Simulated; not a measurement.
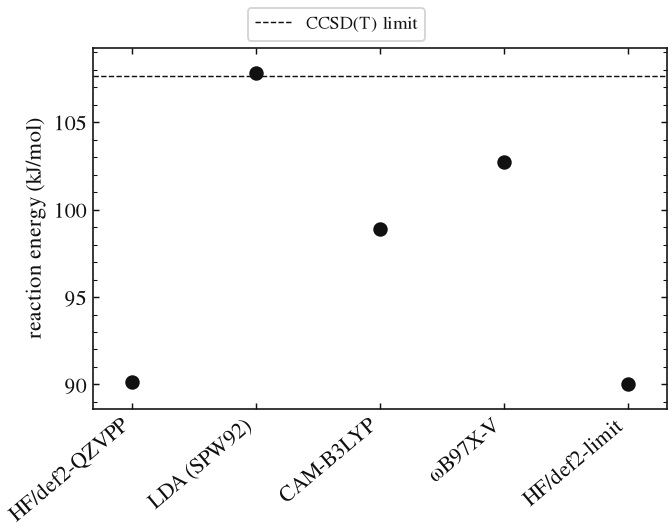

Electronic reaction energy of CH₆F₂Si₂ (C[Si](F)(F)[SiH3]) + BH₃SO (OBS) → CH₅BOS (COBS) + Si₂H₄F₂ (F[SiH](F)[SiH3]) (SMILES in brackets) at several levels (functionals in def2-TZVPP unless a basis is named), isolated molecules at PBE0-D4 triple-zeta geometries, minima by their frequencies, no zero-point or thermal terms. The line is frozen-core CCSD(T) at the basis limit (MP2 extrapolated from triple and quadruple zeta, plus CCSD(T) less MP2 in a smaller set). No dispersion term is added to CAM-B3LYP.

Q: What range do the values span, the line included?

A: From 90.0 kJ/mol (HF/def2-limit) to 107.8 kJ/mol (LDA (SPW92)).

Q: What do zero-point energy and temperature add?

A: Zero-point change −0.7 kJ/mol; at 298.15 K and 1 bar the CCSD(T) limit plus thermal terms gives an enthalpy of reaction of 106.2 and a free energy of 105.9 kJ/mol (harmonic PBE0-D4 modes, ideal gas).

Note: one conformer of each flexible molecule.
